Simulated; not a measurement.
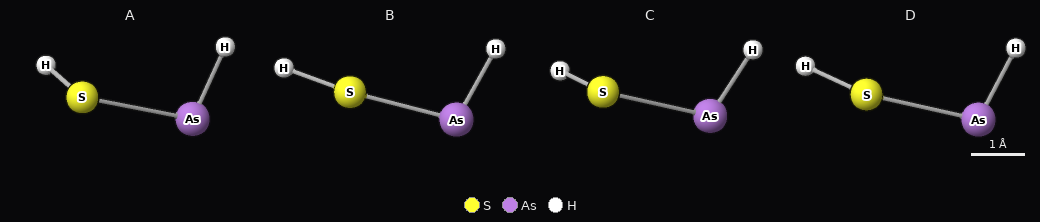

4 geometries from one relaxation of AsH2S (charge −1), in shuffled order. Style: ball-and-stick. Shown face on.

The run was meant to prepare an end point of a later path (hydrogen shift) calculation, from a guessed geometry; whether the relaxed structure still is that end point isn't judged here.

Level of theory: RKS B3LYP-D4/def2-SVP. Settings: no spin polarisation; force threshold 0.02 eV/Å; at most 50 steps.

### Put them in the order of the run, from the start to the converged end.

B, D, C, A. They are steps 0, 1, 3, 8, at +161.2 kJ/mol, +58.9 kJ/mol, +6.12 kJ/mol relative to the last. An H atom moves most after the best rigid fit: 0.48 Å. By element the largest moves are H 0.48 Å, S 0.46 Å, As 0.19 Å. Some distances before and after: As–S 2.111 → 2.324 Å, H–S 1.380 → 1.369 Å. Among the angles between lasting bonds that change: As–S–H 155.4° → 103.5°, S–As–H 102.8° → 95.6°. Over 7 accepted moves (8 points after the start) the energy falls by 161.2 kJ/mol. Largest force component: 4 eV/Å at the start, 0.0066 eV/Å at the end. The line search rejected the trial step at point 5 of the run, counted from 0.

Limits of the set-up: the basis has no diffuse functions, which an anion needs.

Timing: the B3LYP-D4/def2-SVP relaxation behind this (4 atoms in its input) took 17 s of wall time on one thread of Arm Neoverse V1, with a peak memory of 0.11 GiB. Launch command: `dft run input.yaml --threads 1 --pin off --max-ram 2048MiB --backend cpu --events-out ev --progress --plain --runs-dir out`. The host was shared, and the program was a development build.
